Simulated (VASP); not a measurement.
# Gap, carriers and strain in BeH2, part 6 of 8

The runs below take BeH2 at its given cell and follow the band edges through several levels. The cell is generated by rule, not measured, and may not be a known phase.

VASP 6.6.1, plane waves and PAW; the level of theory is named at each step.

So far. Step 9 (Bands of the strained cell, strain hydrostatic 0.5 %): The path shows an indirect gap of 3.99 eV (valence top between K and Γ, conduction bottom between A and L). The least direct gap is 4.27 eV.

## 13. Bands of the strained cell, strain along x 0.5 %

Level of this step: PBEsol; plane waves and PAW (Be, H); invented cell (VASP).

Contents of INCAR:

```
SYSTEM = BeH2
PREC = Accurate
ENCUT = 400
EDIFF = 1E-06
NELM = 100
ISMEAR = 0
SIGMA = 0.02
LREAL = .FALSE.
ALGO = Normal
GGA = PS
NBANDS = 15
LORBIT = 11
LWAVE = .FALSE.
LCHARG = .FALSE.
KPAR = 4
ISIF = 2
```

Contents of POSCAR:

```
BeH2
1.0
    2.6293804478      0.0000000000      0.0000000000
   -1.3146902234      2.2657813570      0.0000000000
    0.0000000000      0.0000000000      5.0362000000
Be H
1 2
Direct
    0.0000000000      0.0000000000      0.0000000000
    0.3329505761      0.6659011532      0.1592199984
    0.6670494239      0.3340988468      0.8407800016
```

Contents of KPOINTS:

```
Automatic mesh
0
Gamma
12 12 6
0 0 0
```

Contents of KPOINTS_OPT:

```
Line mode
16
Line-mode
Reciprocal
  0.00000000   0.00000000   0.00000000 GAMMA
  0.66833750  -0.33416875   0.00000000 X

  0.66833750  -0.33416875   0.00000000 X
  0.50000000   0.00000000   0.00000000 S

  0.50000000   0.00000000   0.00000000 S
  0.50000000   0.00000000   0.50000000 R

  0.50000000   0.00000000   0.50000000 R
  0.66833750  -0.33416875   0.50000000 A

  0.66833750  -0.33416875   0.50000000 A
  0.00000000   0.00000000   0.50000000 Z

  0.00000000   0.00000000   0.50000000 Z
  0.00000000   0.00000000   0.00000000 GAMMA

  0.00000000   0.00000000   0.00000000 GAMMA
  0.00000000   0.50000000   0.00000000 Y

  0.00000000   0.50000000   0.00000000 Y
  0.33166250   0.33416875   0.00000000 X1

  0.33166250   0.33416875   0.00000000 X1
  0.33166250   0.33416875   0.50000000 A1

  0.33166250   0.33416875   0.50000000 A1
  0.00000000   0.50000000   0.50000000 T

  0.00000000   0.50000000   0.50000000 T
  0.00000000   0.50000000   0.00000000 Y

  0.00000000   0.00000000   0.50000000 Z
  0.00000000   0.50000000   0.50000000 T
```

The projector-augmented-wave data sets are Be and H (PBE family, release 64).

Command:

```bash
$ mpirun -np 4 vasp_std
```

The program printed:

```text
[... set-up lines as in an earlier step ...]
 entering main loop
       N       E                     dE             d eps       ncg     rms          rms(c)
DAV:   1    -0.329819159480E+01   -0.32982E+01   -0.13534E+03  7292   0.166E+02
DAV:   2    -0.103286682883E+02   -0.70305E+01   -0.68920E+01  9764   0.426E+01
DAV:   3    -0.104737018387E+02   -0.14503E+00   -0.14497E+00  8884   0.448E+00
DAV:   4    -0.104738632389E+02   -0.16140E-03   -0.16140E-03  8891   0.169E-01
[...]
DAV:  11    -0.100971018042E+02   -0.35419E-05   -0.51856E-06  9514   0.726E-03    0.438E-03
DAV:  12    -0.100971032283E+02   -0.14241E-05   -0.17430E-06  8415   0.429E-03    0.418E-04
DAV:  13    -0.100971032105E+02    0.17804E-07   -0.21224E-08  6990   0.642E-04
   1 F= -.10097103E+02 E0= -.10097103E+02  d E =-.739971E-33
 Start KPOINTS_OPT (optional k-point list driver)
k-point batch [1-192\192]
       N       E                     dE             ncg
DAV:   1    -0.237096033082E+04   -0.27942E+05     5799
DAV:   2    -0.364938139893E+04   -0.12784E+04     7695
DAV:   3    -0.367479179273E+04   -0.25410E+02     7083
DAV:   4    -0.367481600063E+04   -0.24208E-01     7272
DAV:   5    -0.367481602813E+04   -0.27504E-04     7125
DAV:   6    -0.367481602818E+04   -0.49262E-07     6071
```

The job ended after 19 s (4 MPI ranks of AMD EPYC 7R43, shared host; peak memory 0.77 GiB; 76 s of CPU time).

From OUTCAR (step 13):

```text
  Total       -3.0385781     -3.0053662     -0.1431272     -0.0000000     -0.0006464     -0.0000000
  in kB     -162.2581742   -160.4846827     -7.6429038     -0.0000000     -0.0345192     -0.0000000
  external PRESSURE =    -110.1285869 kB  Pullay stress =       0.0000000 kB

 POSITION                                       TOTAL-FORCE (eV/Angst)
 -----------------------------------------------------------------------------------
      0.00000      0.00000      0.00000         0.000000      0.000000      0.000000
     -0.00000      1.50879      0.80186        -0.000000     -0.000441     -0.000485
      1.31469      0.75699      4.23434         0.000000      0.000441      0.000485
 -----------------------------------------------------------------------------------
    total drift:                               -0.000000     -0.000000     -0.000000

  FREE ENERGIE OF THE ION-ELECTRON SYSTEM (eV)
  ---------------------------------------------------
  free  energy   TOTEN  =       -10.0971032105 eV

  energy  without entropy=      -10.0971032105  energy(sigma->0) =      -10.09710321

[... 2 parts as in an earlier step ...]

[... 1 further part left out ...]
[key lines of the parts left out:]
E-fermi :  -1.9826
```

Electronic bands along the path, in eV, zero at the valence-band top; v1 is the highest filled band, c1 the lowest empty one:

```csv
point,v2,v1,c1,c2,c3,c4
Γ,-7.82,-2.52,5.26,13.79,13.85,15.52
X,-1.77,-1.73,4.97,7.36,8.37,8.40
S,-3.78,-0.58,5.43,5.66,9.86,11.46
R,-3.74,-0.55,4.88,5.25,9.88,13.88
A,-1.74,-1.70,5.19,6.88,7.75,7.77
Z,-7.71,-3.06,8.37,10.37,13.80,13.86
Γ,-7.82,-2.52,5.26,13.79,13.85,15.52
Y,-3.76,-0.52,5.50,5.66,9.74,11.50
X1,-1.77,-1.73,4.97,7.36,8.37,8.40
A1,-1.74,-1.70,5.19,6.88,7.75,7.77
T,-3.71,-0.48,4.94,5.27,9.76,13.81
Y,-3.76,-0.52,5.50,5.66,9.74,11.50
jump to Z,-7.71,-3.06,8.37,10.37,13.80,13.86
T,-3.71,-0.48,4.94,5.27,9.76,13.81
```

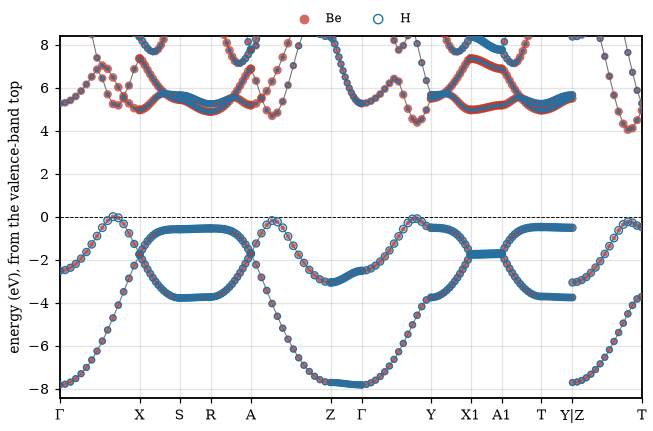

Electronic bands along the path; dots are coloured as in the legend, and their area grows with the weight.

The path shows an indirect gap of 4.05 eV (valence top between Γ and X, conduction bottom between Z and T). The least direct gap is 4.28 eV.

## 14. Strained cell, atoms relaxed

Changes to INCAR since step 13:

```diff
@@ -10,3 +10,3 @@
 GGA = PS
-NBANDS = 15
+NBANDS = 8
 LORBIT = 11
@@ -15,2 +15,5 @@
 KPAR = 4
+IBRION = 2
+NSW = 30
 ISIF = 2
+EDIFFG = -0.003
```

Contents of POSCAR:

```
BeH2
1.0
    2.6162989530      0.0000000000      0.0000000000
   -1.3081494760      2.2544524502      0.0000000000
    0.0000000000      0.0000000000      5.0362000000
Be H
1 2
Direct
    0.0000000000      0.0000000000      0.0000000000
    0.3333333330      0.6666666670      0.1596339806
    0.6666666670      0.3333333330      0.8403660194
```

KPOINTS is that of step 13.

Command:

```bash
$ mpirun -np 4 vasp_std
```

The program printed:

```text
[... set-up lines as in an earlier step ...]
 entering main loop
       N       E                     dE             d eps       ncg     rms          rms(c)
DAV:   1    -0.568733377985E+01   -0.56873E+01   -0.15365E+03  3936   0.311E+02
DAV:   2    -0.104341723285E+02   -0.47468E+01   -0.47468E+01  5496   0.407E+01
DAV:   3    -0.105060707028E+02   -0.71898E-01   -0.71898E-01  4232   0.524E+00
DAV:   4    -0.105061550403E+02   -0.84338E-04   -0.84338E-04  6296   0.180E-01
[...]
DAV:  11    -0.101257151511E+02   -0.39615E-05   -0.80216E-06  4624   0.145E-02    0.449E-03
DAV:  12    -0.101257165452E+02   -0.13941E-05   -0.24665E-06  4760   0.825E-03    0.296E-04
DAV:  13    -0.101257165317E+02    0.13536E-07   -0.36457E-08  3648   0.131E-03
   1 F= -.10125717E+02 E0= -.10125717E+02  d E =-.101257E+02
[...]
N       E                     dE             d eps       ncg     rms          rms(c)
DAV:   1    -0.101257264684E+02   -0.99232E-05   -0.18563E-04  3888   0.903E-02    0.301E-03
DAV:   2    -0.101257264195E+02    0.48940E-07   -0.15337E-06  4432   0.938E-03
   2 F= -.10125726E+02 E0= -.10125726E+02  d E =-.988782E-05
[...]
trial-energy change:   -0.000010  1 .order   -0.000010   -0.000011   -0.000009
 step:   4.0000(harm=  4.6159)  dis= 0.00169  next Energy=   -10.125742 (dE=-0.258E-04)
[...]
N       E                     dE             d eps       ncg     rms          rms(c)
DAV:   1    -0.101257408092E+02   -0.14341E-04   -0.16441E-03  3872   0.270E-01    0.908E-03
DAV:   2    -0.101257404359E+02    0.37330E-06   -0.13272E-05  4696   0.276E-02    0.532E-03
DAV:   3    -0.101257397170E+02    0.71894E-06   -0.19164E-06  4792   0.517E-03
   3 F= -.10125740E+02 E0= -.10125740E+02  d E =-.231853E-04
[...]
reached required accuracy - stopping structural energy minimisation
```

The job ended after 12 s (4 MPI ranks; peak memory 0.54 GiB).

OUTCAR, selected parts (step 14):

```text
  Total       -2.9419679     -2.9061731     -0.1421007     -0.0000000     -0.0005575     -0.0000000
  in kB     -158.6781408   -156.7475061     -7.6643509     -0.0000000     -0.0300705     -0.0000000
  external PRESSURE =    -107.6966659 kB  Pullay stress =       0.0000000 kB

 POSITION                                       TOTAL-FORCE (eV/Angst)
 -----------------------------------------------------------------------------------
      0.00000      0.00000      0.00000        -0.000000      0.000000      0.000000
     -0.00000      1.50128      0.80516        -0.000000     -0.000493      0.000307
      1.30815      0.75317      4.23104         0.000000      0.000493     -0.000307
 -----------------------------------------------------------------------------------
    total drift:                               -0.000000      0.000000     -0.000000

  FREE ENERGIE OF THE ION-ELECTRON SYSTEM (eV)
  ---------------------------------------------------
  free  energy   TOTEN  =       -10.1257397170 eV

  energy  without entropy=      -10.1257397170  energy(sigma->0) =      -10.12573972

[... 2 parts as in an earlier step ...]

[... 2 further parts left out ...]
[key lines of the parts left out:]
E-fermi :  -2.0074
```

## 15. Bands of the strained cell

Changes to INCAR since step 14:

```diff
@@ -10,3 +10,3 @@
 GGA = PS
-NBANDS = 8
+NBANDS = 15
 LORBIT = 11
@@ -15,5 +15,2 @@
 KPAR = 4
-IBRION = 2
-NSW = 30
 ISIF = 2
-EDIFFG = -0.003
```

Contents of POSCAR:

```
BeH2
1.0
    2.6162989530      0.0000000000      0.0000000000
   -1.3081494760      2.2544524502      0.0000000000
    0.0000000000      0.0000000000      5.0362000000
Be H
1 2
Direct
    0.0000000000      0.0000000000      0.0000000000
    0.3329589908      0.6659179825      0.1598742367
    0.6670410092      0.3340820175      0.8401257633
```

KPOINTS is that of step 14.

Contents of KPOINTS_OPT:

```
Line mode
16
Line-mode
Reciprocal
  0.00000000   0.00000000   0.00000000 GAMMA
  0.66834592  -0.33417296   0.00000000 X

  0.66834592  -0.33417296   0.00000000 X
  0.50000000   0.00000000   0.00000000 S

  0.50000000   0.00000000   0.00000000 S
  0.50000000   0.00000000   0.50000000 R

  0.50000000   0.00000000   0.50000000 R
  0.66834592  -0.33417296   0.50000000 A

  0.66834592  -0.33417296   0.50000000 A
  0.00000000   0.00000000   0.50000000 Z

  0.00000000   0.00000000   0.50000000 Z
  0.00000000   0.00000000   0.00000000 GAMMA

  0.00000000   0.00000000   0.00000000 GAMMA
  0.00000000   0.50000000   0.00000000 Y

  0.00000000   0.50000000   0.00000000 Y
  0.33165408   0.33417296   0.00000000 X1

  0.33165408   0.33417296   0.00000000 X1
  0.33165408   0.33417296   0.50000000 A1

  0.33165408   0.33417296   0.50000000 A1
  0.00000000   0.50000000   0.50000000 T

  0.00000000   0.50000000   0.50000000 T
  0.00000000   0.50000000   0.00000000 Y

  0.00000000   0.00000000   0.50000000 Z
  0.00000000   0.50000000   0.50000000 T
```

Command:

```bash
$ mpirun -np 4 vasp_std
```

The program printed:

```text
[... set-up lines as in an earlier step ...]
 entering main loop
       N       E                     dE             d eps       ncg     rms          rms(c)
DAV:   1    -0.323585365940E+01   -0.32359E+01   -0.13994E+03  7308   0.167E+02
DAV:   2    -0.103565841102E+02   -0.71207E+01   -0.69777E+01  9835   0.425E+01
DAV:   3    -0.105051083456E+02   -0.14852E+00   -0.14845E+00  8926   0.451E+00
DAV:   4    -0.105052745816E+02   -0.16624E-03   -0.16623E-03  8947   0.170E-01
[...]
DAV:  11    -0.101257383593E+02   -0.37754E-05   -0.52918E-06  9626   0.737E-03    0.429E-03
DAV:  12    -0.101257397473E+02   -0.13881E-05   -0.16534E-06  8401   0.422E-03    0.402E-04
DAV:  13    -0.101257397310E+02    0.16335E-07   -0.21277E-08  7081   0.636E-04
   1 F= -.10125740E+02 E0= -.10125740E+02  d E =-.105459E-41
 Start KPOINTS_OPT (optional k-point list driver)
k-point batch [1-192\192]
       N       E                     dE             ncg
DAV:   1    -0.225034700649E+04   -0.27939E+05     5760
DAV:   2    -0.354505679851E+04   -0.12947E+04     7756
DAV:   3    -0.356991686914E+04   -0.24860E+02     7048
DAV:   4    -0.356994108502E+04   -0.24216E-01     7230
DAV:   5    -0.356994111225E+04   -0.27237E-04     7055
DAV:   6    -0.356994111230E+04   -0.46010E-07     6063
```

Wall time 20 s (4 MPI ranks); peak memory 0.78 GiB; 76 s of CPU time.

OUTCAR, selected parts (step 15):

```text
  Total       -2.9419405     -2.9060281     -0.1423162     -0.0000000     -0.0005293     -0.0000000
  in kB     -158.6766578   -156.7396868     -7.6759747     -0.0000000     -0.0285463     -0.0000000
  external PRESSURE =    -107.6974397 kB  Pullay stress =       0.0000000 kB

 POSITION                                       TOTAL-FORCE (eV/Angst)
 -----------------------------------------------------------------------------------
      0.00000      0.00000      0.00000         0.000000      0.000000      0.000000
     -0.00000      1.50128      0.80516        -0.000000     -0.000388      0.000263
      1.30815      0.75317      4.23104         0.000000      0.000388     -0.000263
 -----------------------------------------------------------------------------------
    total drift:                                0.000000      0.000000      0.000000

  FREE ENERGIE OF THE ION-ELECTRON SYSTEM (eV)
  ---------------------------------------------------
  free  energy   TOTEN  =       -10.1257397310 eV

  energy  without entropy=      -10.1257397310  energy(sigma->0) =      -10.12573973

[... 2 parts as in an earlier step ...]

[... 1 further part left out ...]
[key lines of the parts left out:]
E-fermi :  -1.9336
```

The electronic bands at the labelled points (eV, zero at the valence-band top; v1 is the highest filled band, c1 the lowest empty one):

```csv
point,v2,v1,c1,c2,c3,c4
Γ,-7.87,-2.58,5.25,13.95,14.02,15.72
X,-1.76,-1.72,5.06,7.40,8.39,8.42
S,-3.79,-0.56,5.45,5.69,9.97,11.50
R,-3.75,-0.52,4.90,5.28,10.00,14.01
A,-1.73,-1.69,5.28,6.93,7.77,7.80
Z,-7.76,-3.12,8.36,10.33,13.96,14.03
Γ,-7.87,-2.58,5.25,13.95,14.02,15.72
Y,-3.77,-0.49,5.51,5.70,9.85,11.54
X1,-1.76,-1.72,5.06,7.40,8.39,8.42
A1,-1.73,-1.69,5.28,6.93,7.77,7.80
T,-3.72,-0.46,4.96,5.30,9.87,13.95
Y,-3.77,-0.49,5.51,5.70,9.85,11.54
jump to Z,-7.76,-3.12,8.36,10.33,13.96,14.03
T,-3.72,-0.46,4.96,5.30,9.87,13.95
```

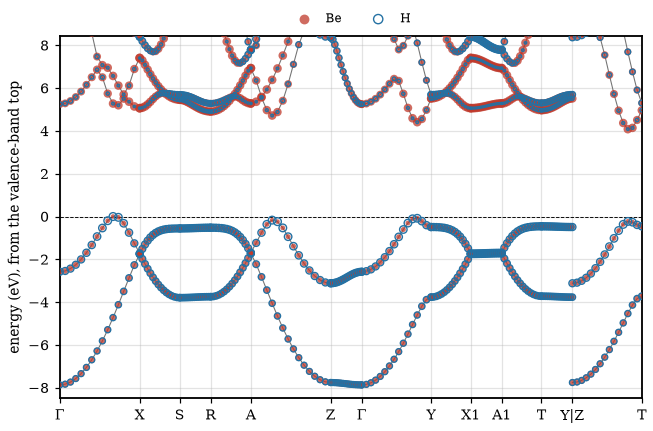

Electronic bands along the path; dots are coloured as in the legend, and their area grows with the weight.

The path shows an indirect gap of 4.08 eV (valence top between Γ and X, conduction bottom between Z and T). The least direct gap is 4.31 eV.

## 16. Strained cell, atoms relaxed

Changes to INCAR since step 15:

```diff
@@ -10,3 +10,3 @@
 GGA = PS
-NBANDS = 15
+NBANDS = 8
 LORBIT = 11
@@ -15,2 +15,5 @@
 KPAR = 4
+IBRION = 2
+NSW = 30
 ISIF = 2
+EDIFFG = -0.003
```

Contents of POSCAR:

```
BeH2
1.0
    2.6162989530      0.0000000000      0.0000000000
   -1.3081494760      2.2771102638      0.0000000000
    0.0000000000      0.0000000000      5.0362000000
Be H
1 2
Direct
    0.0000000000      0.0000000000      0.0000000000
    0.3333333330      0.6666666670      0.1596339806
    0.6666666670      0.3333333330      0.8403660194
```

KPOINTS is that of step 15.

Command:

```bash
$ mpirun -np 4 vasp_std
```

The program printed:

```text
[... set-up lines as in an earlier step ...]
 entering main loop
       N       E                     dE             d eps       ncg     rms          rms(c)
DAV:   1    -0.575405548514E+01   -0.57541E+01   -0.15316E+03  3920   0.310E+02
DAV:   2    -0.104014454569E+02   -0.46474E+01   -0.45986E+01  5472   0.400E+01
DAV:   3    -0.104721642787E+02   -0.70719E-01   -0.70719E-01  4488   0.535E+00
DAV:   4    -0.104722390421E+02   -0.74763E-04   -0.74763E-04  6144   0.172E-01
[...]
DAV:  11    -0.100970493431E+02   -0.39090E-05   -0.80179E-06  4544   0.145E-02    0.453E-03
DAV:  12    -0.100970507008E+02   -0.13578E-05   -0.25162E-06  4816   0.829E-03    0.295E-04
DAV:  13    -0.100970506848E+02    0.16038E-07   -0.34042E-08  3592   0.130E-03
   1 F= -.10097051E+02 E0= -.10097051E+02  d E =-.100971E+02
[...]
N       E                     dE             d eps       ncg     rms          rms(c)
DAV:   1    -0.100970677677E+02   -0.17067E-04   -0.31669E-04  3888   0.118E-01    0.370E-03
DAV:   2    -0.100970677483E+02    0.19419E-07   -0.26982E-06  4432   0.120E-02
   2 F= -.10097068E+02 E0= -.10097068E+02  d E =-.170635E-04
[...]
trial-energy change:   -0.000017  1 .order   -0.000017   -0.000019   -0.000015
 step:   4.0000(harm=  4.6308)  dis= 0.00209  next Energy=   -10.097095 (dE=-0.445E-04)
[...]
N       E                     dE             d eps       ncg     rms          rms(c)
DAV:   1    -0.100970925061E+02   -0.24738E-04   -0.28072E-03  3888   0.353E-01    0.111E-02
DAV:   2    -0.100970921168E+02    0.38926E-06   -0.23643E-05  4528   0.355E-02    0.650E-03
DAV:   3    -0.100970911238E+02    0.99299E-06   -0.40899E-06  4888   0.726E-03
   3 F= -.10097091E+02 E0= -.10097091E+02  d E =-.404390E-04
[...]
reached required accuracy - stopping structural energy minimisation
```

The job ended after 12 s (4 MPI ranks; peak memory 0.55 GiB).

OUTCAR, selected parts (step 16):

```text
  Total       -3.0051758     -3.0383923     -0.1435718     -0.0000000      0.0006998      0.0000000
  in kB     -160.4745144   -162.2482554     -7.6666432     -0.0000000      0.0373687      0.0000000
  external PRESSURE =    -110.1298043 kB  Pullay stress =       0.0000000 kB

 POSITION                                       TOTAL-FORCE (eV/Angst)
 -----------------------------------------------------------------------------------
      0.00000      0.00000      0.00000         0.000000      0.000000      0.000000
     -0.00000      1.51982      0.80186         0.000000      0.000577     -0.000531
      1.30815      0.75729      4.23434        -0.000000     -0.000577      0.000531
 -----------------------------------------------------------------------------------
    total drift:                               -0.000000      0.000000      0.000000

  FREE ENERGIE OF THE ION-ELECTRON SYSTEM (eV)
  ---------------------------------------------------
  free  energy   TOTEN  =       -10.0970911238 eV

  energy  without entropy=      -10.0970911238  energy(sigma->0) =      -10.09709112

[... 2 parts as in an earlier step ...]

[... 2 further parts left out ...]
[key lines of the parts left out:]
E-fermi :  -2.0479
```

(Part 6 of 8 ends here.)

[Lines on the potential files, build, host, timing and source positions are cut from VASP's logs without a mark.]

[Logs are printed without paths, hosts, clocks, repeated set-up lines and the standing remarks that a program may print on its own settings, such as how far it seeks lower states.]

[Hosts, paths, dates, database ids (printed as entryN), source tags and the programs' standing remarks are cut or masked in the printed files.]

[In band tables of VASP the shares of atoms and orbitals are scaled to a sum of 1 inside the atoms' spheres.]
